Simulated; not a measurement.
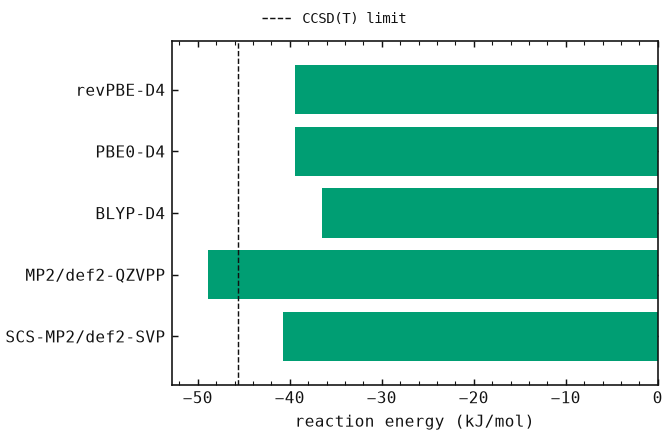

Electronic reaction energy of C₄H₁₁N (CNC(C)C) → C₄H₁₁N (CC(C)(C)N) (SMILES in brackets) at several levels (functionals in def2-TZVPP unless a basis is named), isolated molecules at PBE0-D4 triple-zeta geometries, minima by their frequencies, no zero-point or thermal terms. The line is frozen-core CCSD(T) at the basis limit (MP2 extrapolated from triple and quadruple zeta, plus CCSD(T) less MP2 in a smaller set). The distance of MP2/def2-QZVPP and SCS-MP2/def2-SVP to the limit includes basis error.

### What range do the values span, the line included?

From −48.9 kJ/mol (MP2/def2-QZVPP) to −36.5 kJ/mol (BLYP-D4).

### Give the values.

```csv
level,kJ/mol,less CCSD(T) limit
revPBE-D4,−39.5,6.2
PBE0-D4,−39.4,6.2
BLYP-D4,−36.5,9.1
MP2/def2-QZVPP,−48.9,−3.3
SCS-MP2/def2-SVP,−40.7,5.0
CCSD(T) limit,−45.7,0.0
```

Known limits of this run: one conformer of each flexible molecule.
